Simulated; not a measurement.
# Run report: GaNH₆O, molecular dynamics (part 1 of 3)

- system: GaNH₆O
- method: RKS PBE0-D4/def2-SVP

It belongs to a series of runs on one base structure; here: dynamics from the highest image of the converged band. Figures and captions count atoms from 1; the log counts them from 0 in places.

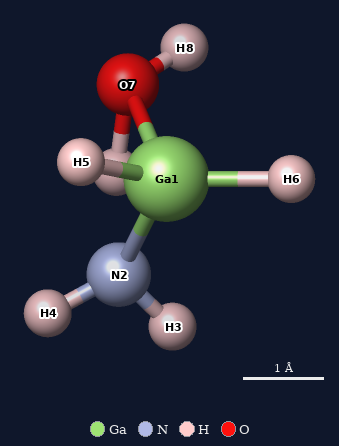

**Figure 1.** The input geometry (ball-and-stick view, seen at an oblique angle; atoms are numbered from 1 in the order of the input). Sticks mark near contacts.

**Input**
```yaml
crystal:
  periodic: [false, false, false]
  atoms:
    - { symbol: Ga, position_ang: [-0.021356, 0.151327, 0.10376] }
    - { symbol: "N", position_ang: [-0.033712, 0.132019, 2.082436] }
    - { symbol: H, position_ang: [-0.785998, -0.362394, 2.557688] }
    - { symbol: H, position_ang: [0.834657, -0.064479, 2.576373] }
    - { symbol: H, position_ang: [1.406951, 0.018496, -0.515886] }
    - { symbol: H, position_ang: [-1.380266, -0.359297, -0.493947] }
    - { symbol: O, position_ang: [-0.272693, 2.067985, 0.709343] }
    - { symbol: H, position_ang: [-1.124689, 2.490338, 0.55348] }
    - { symbol: H, position_ang: [-0.252295, 1.426206, 1.679351] }
basis:
  gaussian: { orbitals: def2-SVP }
hamiltonian:
  xc: pbe0
  dispersion: d4
md:
  timestep: 0.5
  n_steps: 200
  ensemble: nve
  temperature: 300.0
  initial_velocities: maxwell_boltzmann
  seed: 6902
```

Run on 2 threads of Arm Neoverse V1, 24 GiB of memory available, shared host.

Command:
```bash
dft run input.yaml --threads 2 --pin off --max-ram 3072MiB --backend cpu --events-out ev --progress --plain --runs-dir out
```

**Output**
```
Engine: dft, aarch64-unknown-linux-gnu
Functional definition: PBE0
  parameter a = 0.25
  parameter kappa = 0.804
  parameter beta = 0.06672455060314922
  exchange = (1 - a)*pbe_x(kappa = kappa, mu = beta*pi^2/3) + a*exact_x
  correlation = pbe_c(beta = beta)
966 factors; integrals over basis functions are off by at most 4.4e-4 eV
mean field evaluation 1: about -55985.8102 eV, gradient 6.3e1 eV
mean field evaluation 2: about -55975.9374 eV, gradient 9.2e1 eV
mean field evaluation 4: about -55992.9907 eV, gradient 2.5e0 eV
mean field evaluation 8: about -55993.0078 eV, gradient 5.1e-2 eV
mean field -55993.00777723 eV, -2057.7050823895 hartree, gradient 6.5e-5 eV, S^2 0.000000; 0 other end points of the search recorded, 0 dependent functions left out
the calculation of the forces begins
reference -55993.00780648 eV, -2057.7050834641 hartree; 26, 26 occupied and 64, 64 virtual orbitals, 966 factors
md step     0: t =     0.00 fs  T =   300.0 K  F+E_penalty+E_count = -55993.12497875 eV  E_kin = 0.271446 eV  conserved = -55992.85353275 eV  (24 SCF iters)
these checks for a lower state are left out or cut short: starts, cluster_reference, orbital_swaps, neighbouring_geometries, increment
966 factors; integrals over basis functions are off by at most 4.4e-4 eV
mean field evaluation 16: about -55992.9961 eV, gradient 2.7e-3 eV
mean field -55993.00214343 eV, -2057.7048753510 hartree, gradient 5.2e-5 eV, S^2 0.000000; 0 other end points of the search recorded, 0 dependent functions left out
the calculation of the forces begins
reference -55993.00217273 eV, -2057.7048764278 hartree; 26, 26 occupied and 64, 64 virtual orbitals, 966 factors
md step     1: t =     0.50 fs  T =   294.0 K  F+E_penalty+E_count = -55993.11944769 eV  E_kin = 0.266007 eV  conserved = -55992.85344022 eV  (26 SCF iters)
[... from here on the SCF iterations and repeated set-up lines of each step are left out, up to the last step ...]
md step     2: t =     1.00 fs  T =   277.5 K  F+E_penalty+E_count = -55993.10427712 eV  E_kin = 0.251066 eV  conserved = -55992.85321145 eV  (26 SCF iters)
md step     3: t =     1.50 fs  T =   254.4 K  F+E_penalty+E_count = -55993.08307550 eV  E_kin = 0.230144 eV  conserved = -55992.85293197 eV  (26 SCF iters)
md step     4: t =     2.00 fs  T =   229.5 K  F+E_penalty+E_count = -55993.06029816 eV  E_kin = 0.207616 eV  conserved = -55992.85268233 eV  (27 SCF iters)
md step     5: t =     2.50 fs  T =   207.1 K  F+E_penalty+E_count = -55993.03994746 eV  E_kin = 0.187426 eV  conserved = -55992.85252131 eV  (27 SCF iters)
md step     6: t =     3.00 fs  T =   190.2 K  F+E_penalty+E_count = -55993.02461770 eV  E_kin = 0.172139 eV  conserved = -55992.85247840 eV  (27 SCF iters)
md step     7: t =     3.50 fs  T =   179.6 K  F+E_penalty+E_count = -55993.01502539 eV  E_kin = 0.162476 eV  conserved = -55992.85254927 eV  (26 SCF iters)
md step     8: t =     4.00 fs  T =   174.0 K  F+E_penalty+E_count = -55993.01009076 eV  E_kin = 0.157395 eV  conserved = -55992.85269530 eV  (27 SCF iters)
md step     9: t =     4.50 fs  T =   171.0 K  F+E_penalty+E_count = -55993.00757476 eV  E_kin = 0.154726 eV  conserved = -55992.85284901 eV  (27 SCF iters)
md step    10: t =     5.00 fs  T =   168.2 K  F+E_penalty+E_count = -55993.00514973 eV  E_kin = 0.152214 eV  conserved = -55992.85293537 eV  (27 SCF iters)
md step    11: t =     5.50 fs  T =   164.3 K  F+E_penalty+E_count = -55993.00154592 eV  E_kin = 0.148637 eV  conserved = -55992.85290938 eV  (27 SCF iters)
md step    12: t =     6.00 fs  T =   159.6 K  F+E_penalty+E_count = -55992.99719534 eV  E_kin = 0.144403 eV  conserved = -55992.85279257 eV  (27 SCF iters)
md step    13: t =     6.50 fs  T =   156.0 K  F+E_penalty+E_count = -55992.99384993 eV  E_kin = 0.141174 eV  conserved = -55992.85267571 eV  (27 SCF iters)
md step    14: t =     7.00 fs  T =   155.3 K  F+E_penalty+E_count = -55992.99318707 eV  E_kin = 0.140521 eV  conserved = -55992.85266614 eV  (27 SCF iters)
md step    15: t =     7.50 fs  T =   157.4 K  F+E_penalty+E_count = -55992.99522345 eV  E_kin = 0.142419 eV  conserved = -55992.85280448 eV  (27 SCF iters)
md step    16: t =     8.00 fs  T =   159.9 K  F+E_penalty+E_count = -55992.99773328 eV  E_kin = 0.144706 eV  conserved = -55992.85302733 eV  (27 SCF iters)
md step    17: t =     8.50 fs  T =   159.2 K  F+E_penalty+E_count = -55992.99721722 eV  E_kin = 0.144008 eV  conserved = -55992.85320887 eV  (27 SCF iters)
md step    18: t =     9.00 fs  T =   152.0 K  F+E_penalty+E_count = -55992.99079648 eV  E_kin = 0.137548 eV  conserved = -55992.85324836 eV  (25 SCF iters)
md step    19: t =     9.50 fs  T =   137.8 K  F+E_penalty+E_count = -55992.97776576 eV  E_kin = 0.124640 eV  conserved = -55992.85312578 eV  (27 SCF iters)
md step    20: t =    10.00 fs  T =   118.3 K  F+E_penalty+E_count = -55992.95995335 eV  E_kin = 0.107060 eV  conserved = -55992.85289327 eV  (26 SCF iters)
md step    21: t =    10.50 fs  T =    97.6 K  F+E_penalty+E_count = -55992.94092996 eV  E_kin = 0.088290 eV  conserved = -55992.85263982 eV  (26 SCF iters)
md step    22: t =    11.00 fs  T =    79.8 K  F+E_penalty+E_count = -55992.92465073 eV  E_kin = 0.072206 eV  conserved = -55992.85244444 eV  (26 SCF iters)
md step    23: t =    11.50 fs  T =    68.3 K  F+E_penalty+E_count = -55992.91419857 eV  E_kin = 0.061844 eV  conserved = -55992.85235423 eV  (23 SCF iters)
md step    24: t =    12.00 fs  T =    64.8 K  F+E_penalty+E_count = -55992.91101039 eV  E_kin = 0.058631 eV  conserved = -55992.85237971 eV  (23 SCF iters)
md step    25: t =    12.50 fs  T =    68.7 K  F+E_penalty+E_count = -55992.91469354 eV  E_kin = 0.062194 eV  conserved = -55992.85249945 eV  (24 SCF iters)
md step    26: t =    13.00 fs  T =    78.1 K  F+E_penalty+E_count = -55992.92336390 eV  E_kin = 0.070695 eV  conserved = -55992.85266908 eV  (24 SCF iters)
md step    27: t =    13.50 fs  T =    90.1 K  F+E_penalty+E_count = -55992.93436156 eV  E_kin = 0.081530 eV  conserved = -55992.85283169 eV  (26 SCF iters)
md step    28: t =    14.00 fs  T =   101.9 K  F+E_penalty+E_count = -55992.94516709 eV  E_kin = 0.092236 eV  conserved = -55992.85293077 eV  (26 SCF iters)
md step    29: t =    14.50 fs  T =   112.0 K  F+E_penalty+E_count = -55992.95429123 eV  E_kin = 0.101362 eV  conserved = -55992.85292965 eV  (26 SCF iters)
md step    30: t =    15.00 fs  T =   120.5 K  F+E_penalty+E_count = -55992.96182234 eV  E_kin = 0.108987 eV  conserved = -55992.85283543 eV  (26 SCF iters)
md step    31: t =    15.50 fs  T =   128.8 K  F+E_penalty+E_count = -55992.96927628 eV  E_kin = 0.116566 eV  conserved = -55992.85270981 eV  (26 SCF iters)
md step    32: t =    16.00 fs  T =   139.2 K  F+E_penalty+E_count = -55992.97860312 eV  E_kin = 0.125952 eV  conserved = -55992.85265153 eV  (26 SCF iters)
md step    33: t =    16.50 fs  T =   152.5 K  F+E_penalty+E_count = -55992.99071014 eV  E_kin = 0.137982 eV  conserved = -55992.85272838 eV  (26 SCF iters, 3 dispersion substeps)
md step    34: t =    17.00 fs  T =   167.5 K  F+E_penalty+E_count = -55993.00444866 eV  E_kin = 0.151527 eV  conserved = -55992.85292214 eV  (26 SCF iters, 3 dispersion substeps)
md step    35: t =    17.50 fs  T =   181.0 K  F+E_penalty+E_count = -55993.01690002 eV  E_kin = 0.163770 eV  conserved = -55992.85313044 eV  (26 SCF iters, 3 dispersion substeps)
md step    36: t =    18.00 fs  T =   189.7 K  F+E_penalty+E_count = -55993.02491143 eV  E_kin = 0.171676 eV  conserved = -55992.85323568 eV  (26 SCF iters, 3 dispersion substeps)
md step    37: t =    18.50 fs  T =   192.0 K  F+E_penalty+E_count = -55993.02686821 eV  E_kin = 0.173687 eV  conserved = -55992.85318119 eV  (26 SCF iters, 3 dispersion substeps)
md step    38: t =    19.00 fs  T =   188.5 K  F+E_penalty+E_count = -55993.02357971 eV  E_kin = 0.170585 eV  conserved = -55992.85299434 eV  (25 SCF iters, 3 dispersion substeps)
md step    39: t =    19.50 fs  T =   182.5 K  F+E_penalty+E_count = -55993.01789776 eV  E_kin = 0.165140 eV  conserved = -55992.85275734 eV  (26 SCF iters, 3 dispersion substeps)
md step    40: t =    20.00 fs  T =   177.9 K  F+E_penalty+E_count = -55993.01348188 eV  E_kin = 0.160923 eV  conserved = -55992.85255842 eV  (26 SCF iters, 3 dispersion substeps)
md step    41: t =    20.50 fs  T =   177.9 K  F+E_penalty+E_count = -55993.01343340 eV  E_kin = 0.160976 eV  conserved = -55992.85245790 eV  (26 SCF iters, 3 dispersion substeps)
md step    42: t =    21.00 fs  T =   184.4 K  F+E_penalty+E_count = -55993.01933996 eV  E_kin = 0.166864 eV  conserved = -55992.85247571 eV  (26 SCF iters, 3 dispersion substeps)
md step    43: t =    21.50 fs  T =   197.1 K  F+E_penalty+E_count = -55993.03093581 eV  E_kin = 0.178338 eV  conserved = -55992.85259776 eV  (26 SCF iters, 3 dispersion substeps)
md step    44: t =    22.00 fs  T =   213.9 K  F+E_penalty+E_count = -55993.04630818 eV  E_kin = 0.193521 eV  conserved = -55992.85278737 eV  (26 SCF iters, 3 dispersion substeps)
md step    45: t =    22.50 fs  T =   231.5 K  F+E_penalty+E_count = -55993.06247029 eV  E_kin = 0.209474 eV  conserved = -55992.85299677 eV  (26 SCF iters, 3 dispersion substeps)
md step    46: t =    23.00 fs  T =   246.4 K  F+E_penalty+E_count = -55993.07612561 eV  E_kin = 0.222952 eV  conserved = -55992.85317340 eV  (25 SCF iters, 3 dispersion substeps)
md step    47: t =    23.50 fs  T =   255.6 K  F+E_penalty+E_count = -55993.08450518 eV  E_kin = 0.231238 eV  conserved = -55992.85326696 eV  (26 SCF iters, 3 dispersion substeps)
md step    48: t =    24.00 fs  T =   257.4 K  F+E_penalty+E_count = -55993.08615132 eV  E_kin = 0.232907 eV  conserved = -55992.85324453 eV  (26 SCF iters, 3 dispersion substeps)
md step    49: t =    24.50 fs  T =   252.3 K  F+E_penalty+E_count = -55993.08140823 eV  E_kin = 0.228296 eV  conserved = -55992.85311229 eV  (27 SCF iters, 3 dispersion substeps)
md step    50: t =    25.00 fs  T =   242.4 K  F+E_penalty+E_count = -55993.07229033 eV  E_kin = 0.219361 eV  conserved = -55992.85292887 eV  (27 SCF iters, 3 dispersion substeps)
md step    51: t =    25.50 fs  T =   230.8 K  F+E_penalty+E_count = -55993.06157146 eV  E_kin = 0.208790 eV  conserved = -55992.85278180 eV  (27 SCF iters, 3 dispersion substeps)
md step    52: t =    26.00 fs  T =   219.6 K  F+E_penalty+E_count = -55993.05146775 eV  E_kin = 0.198734 eV  conserved = -55992.85273353 eV  (26 SCF iters, 3 dispersion substeps)
md step    53: t =    26.50 fs  T =   209.9 K  F+E_penalty+E_count = -55993.04272365 eV  E_kin = 0.189951 eV  conserved = -55992.85277300 eV  (26 SCF iters, 3 dispersion substeps)
md step    54: t =    27.00 fs  T =   201.0 K  F+E_penalty+E_count = -55993.03473812 eV  E_kin = 0.181902 eV  conserved = -55992.85283616 eV  (27 SCF iters, 3 dispersion substeps)
md step    55: t =    27.50 fs  T =   191.9 K  F+E_penalty+E_count = -55993.02652584 eV  E_kin = 0.173671 eV  conserved = -55992.85285476 eV  (27 SCF iters, 3 dispersion substeps)
md step    56: t =    28.00 fs  T =   182.3 K  F+E_penalty+E_count = -55993.01774122 eV  E_kin = 0.164936 eV  conserved = -55992.85280495 eV  (27 SCF iters, 3 dispersion substeps)
md step    57: t =    28.50 fs  T =   172.8 K  F+E_penalty+E_count = -55993.00907401 eV  E_kin = 0.156365 eV  conserved = -55992.85270873 eV  (25 SCF iters, 3 dispersion substeps)
md step    58: t =    29.00 fs  T =   165.1 K  F+E_penalty+E_count = -55993.00195026 eV  E_kin = 0.149343 eV  conserved = -55992.85260764 eV  (23 SCF iters, 3 dispersion substeps)
md step    59: t =    29.50 fs  T =   160.7 K  F+E_penalty+E_count = -55992.99791384 eV  E_kin = 0.145378 eV  conserved = -55992.85253536 eV  (23 SCF iters, 3 dispersion substeps)
md step    60: t =    30.00 fs  T =   160.9 K  F+E_penalty+E_count = -55992.99809146 eV  E_kin = 0.145582 eV  conserved = -55992.85250943 eV  (23 SCF iters, 3 dispersion substeps)
md step    61: t =    30.50 fs  T =   166.2 K  F+E_penalty+E_count = -55993.00289335 eV  E_kin = 0.150357 eV  conserved = -55992.85253618 eV  (23 SCF iters, 3 dispersion substeps)
md step    62: t =    31.00 fs  T =   176.0 K  F+E_penalty+E_count = -55993.01189188 eV  E_kin = 0.159273 eV  conserved = -55992.85261845 eV  (23 SCF iters, 3 dispersion substeps)
md step    63: t =    31.50 fs  T =   189.0 K  F+E_penalty+E_count = -55993.02378438 eV  E_kin = 0.171032 eV  conserved = -55992.85275267 eV  (24 SCF iters, 3 dispersion substeps)
md step    64: t =    32.00 fs  T =   202.9 K  F+E_penalty+E_count = -55993.03647507 eV  E_kin = 0.183556 eV  conserved = -55992.85291865 eV  (26 SCF iters, 3 dispersion substeps)
md step    65: t =    32.50 fs  T =   214.8 K  F+E_penalty+E_count = -55993.04742359 eV  E_kin = 0.194351 eV  conserved = -55992.85307222 eV  (27 SCF iters)
md step    66: t =    33.00 fs  T =   222.4 K  F+E_penalty+E_count = -55993.05434977 eV  E_kin = 0.201196 eV  conserved = -55992.85315343 eV  (27 SCF iters)
md step    67: t =    33.50 fs  T =   224.4 K  F+E_penalty+E_count = -55993.05612255 eV  E_kin = 0.202998 eV  conserved = -55992.85312483 eV  (27 SCF iters)
md step    68: t =    34.00 fs  T =   221.4 K  F+E_penalty+E_count = -55993.05331372 eV  E_kin = 0.200313 eV  conserved = -55992.85300068 eV  (26 SCF iters)
md step    69: t =    34.50 fs  T =   215.6 K  F+E_penalty+E_count = -55993.04792975 eV  E_kin = 0.195077 eV  conserved = -55992.85285293 eV  (27 SCF iters)
md step    70: t =    35.00 fs  T =   209.5 K  F+E_penalty+E_count = -55993.04230978 eV  E_kin = 0.189546 eV  conserved = -55992.85276329 eV  (27 SCF iters)
md step    71: t =    35.50 fs  T =   204.6 K  F+E_penalty+E_count = -55993.03791082 eV  E_kin = 0.185153 eV  conserved = -55992.85275816 eV  (27 SCF iters)
md step    72: t =    36.00 fs  T =   201.3 K  F+E_penalty+E_count = -55993.03490307 eV  E_kin = 0.182110 eV  conserved = -55992.85279314 eV  (27 SCF iters)
md step    73: t =    36.50 fs  T =   199.0 K  F+E_penalty+E_count = -55993.03281334 eV  E_kin = 0.180015 eV  conserved = -55992.85279843 eV  (27 SCF iters)
md step    74: t =    37.00 fs  T =   197.6 K  F+E_penalty+E_count = -55993.03155028 eV  E_kin = 0.178808 eV  conserved = -55992.85274228 eV  (27 SCF iters)
md step    75: t =    37.50 fs  T =   198.1 K  F+E_penalty+E_count = -55993.03191103 eV  E_kin = 0.179263 eV  conserved = -55992.85264812 eV  (27 SCF iters)
md step    76: t =    38.00 fs  T =   201.9 K  F+E_penalty+E_count = -55993.03527425 eV  E_kin = 0.182708 eV  conserved = -55992.85256650 eV  (26 SCF iters)
md step    77: t =    38.50 fs  T =   210.4 K  F+E_penalty+E_count = -55993.04286533 eV  E_kin = 0.190329 eV  conserved = -55992.85253601 eV  (25 SCF iters)
md step    78: t =    39.00 fs  T =   223.9 K  F+E_penalty+E_count = -55993.05515550 eV  E_kin = 0.202587 eV  conserved = -55992.85256817 eV  (26 SCF iters)
md step    79: t =    39.50 fs  T =   242.0 K  F+E_penalty+E_count = -55993.07164548 eV  E_kin = 0.218989 eV  conserved = -55992.85265611 eV  (26 SCF iters)
md step    80: t =    40.00 fs  T =   263.2 K  F+E_penalty+E_count = -55993.09093563 eV  E_kin = 0.238148 eV  conserved = -55992.85278742 eV  (26 SCF iters)
md step    81: t =    40.50 fs  T =   285.1 K  F+E_penalty+E_count = -55993.11090451 eV  E_kin = 0.257956 eV  conserved = -55992.85294840 eV  (26 SCF iters)
md step    82: t =    41.00 fs  T =   304.9 K  F+E_penalty+E_count = -55993.12895745 eV  E_kin = 0.275845 eV  conserved = -55992.85311254 eV  (26 SCF iters)
md step    83: t =    41.50 fs  T =   319.7 K  F+E_penalty+E_count = -55993.14246656 eV  E_kin = 0.289229 eV  conserved = -55992.85323767 eV  (25 SCF iters)
md step    84: t =    42.00 fs  T =   327.3 K  F+E_penalty+E_count = -55993.14944466 eV  E_kin = 0.296168 eV  conserved = -55992.85327661 eV  (25 SCF iters)
md step    85: t =    42.50 fs  T =   327.2 K  F+E_penalty+E_count = -55993.14926714 eV  E_kin = 0.296062 eV  conserved = -55992.85320485 eV  (25 SCF iters)
md step    86: t =    43.00 fs  T =   320.5 K  F+E_penalty+E_count = -55993.14303065 eV  E_kin = 0.289985 eV  conserved = -55992.85304596 eV  (25 SCF iters)
md step    87: t =    43.50 fs  T =   309.8 K  F+E_penalty+E_count = -55993.13318351 eV  E_kin = 0.280316 eV  conserved = -55992.85286706 eV  (26 SCF iters)
md step    88: t =    44.00 fs  T =   298.1 K  F+E_penalty+E_count = -55993.12247884 eV  E_kin = 0.269732 eV  conserved = -55992.85274726 eV  (26 SCF iters)
md step    89: t =    44.50 fs  T =   287.4 K  F+E_penalty+E_count = -55993.11279887 eV  E_kin = 0.260078 eV  conserved = -55992.85272123 eV  (25 SCF iters)
md step    90: t =    45.00 fs  T =   278.4 K  F+E_penalty+E_count = -55993.10461929 eV  E_kin = 0.251858 eV  conserved = -55992.85276161 eV  (25 SCF iters)
md step    91: t =    45.50 fs  T =   270.3 K  F+E_penalty+E_count = -55993.09740041 eV  E_kin = 0.244594 eV  conserved = -55992.85280594 eV  (25 SCF iters)
md step    92: t =    46.00 fs  T =   262.7 K  F+E_penalty+E_count = -55993.09049917 eV  E_kin = 0.237692 eV  conserved = -55992.85280759 eV  (25 SCF iters)
md step    93: t =    46.50 fs  T =   255.4 K  F+E_penalty+E_count = -55993.08387841 eV  E_kin = 0.231117 eV  conserved = -55992.85276123 eV  (26 SCF iters)
md step    94: t =    47.00 fs  T =   249.3 K  F+E_penalty+E_count = -55993.07822246 eV  E_kin = 0.225531 eV  conserved = -55992.85269126 eV  (26 SCF iters)
md step    95: t =    47.50 fs  T =   245.3 K  F+E_penalty+E_count = -55993.07458985 eV  E_kin = 0.221962 eV  conserved = -55992.85262832 eV  (26 SCF iters)
md step    96: t =    48.00 fs  T =   244.6 K  F+E_penalty+E_count = -55993.07394385 eV  E_kin = 0.221348 eV  conserved = -55992.85259592 eV  (26 SCF iters)
md step    97: t =    48.50 fs  T =   247.7 K  F+E_penalty+E_count = -55993.07677068 eV  E_kin = 0.224160 eV  conserved = -55992.85261115 eV  (25 SCF iters)
md step    98: t =    49.00 fs  T =   254.3 K  F+E_penalty+E_count = -55993.08280557 eV  E_kin = 0.230121 eV  conserved = -55992.85268458 eV  (26 SCF iters)
md step    99: t =    49.50 fs  T =   263.1 K  F+E_penalty+E_count = -55993.09087366 eV  E_kin = 0.238059 eV  conserved = -55992.85281423 eV  (25 SCF iters)
md step   100: t =    50.00 fs  T =   271.8 K  F+E_penalty+E_count = -55993.09894004 eV  E_kin = 0.245963 eV  conserved = -55992.85297697 eV  (25 SCF iters)
md step   101: t =    50.50 fs  T =   277.8 K  F+E_penalty+E_count = -55993.10449020 eV  E_kin = 0.251360 eV  conserved = -55992.85312981 eV  (25 SCF iters)
md step   102: t =    51.00 fs  T =   278.5 K  F+E_penalty+E_count = -55993.10522814 eV  E_kin = 0.252009 eV  conserved = -55992.85321877 eV  (25 SCF iters)
md step   103: t =    51.50 fs  T =   272.6 K  F+E_penalty+E_count = -55993.09989756 eV  E_kin = 0.246693 eV  conserved = -55992.85320414 eV  (25 SCF iters)
md step   104: t =    52.00 fs  T =   260.6 K  F+E_penalty+E_count = -55993.08885582 eV  E_kin = 0.235769 eV  conserved = -55992.85308648 eV  (25 SCF iters)
```

Run time: the PBE0-D4/def2-SVP dynamics run behind this (9 atoms in its input) needed 6.3 min on 2 threads of Arm Neoverse V1. The machine was shared, and the program was a development build.
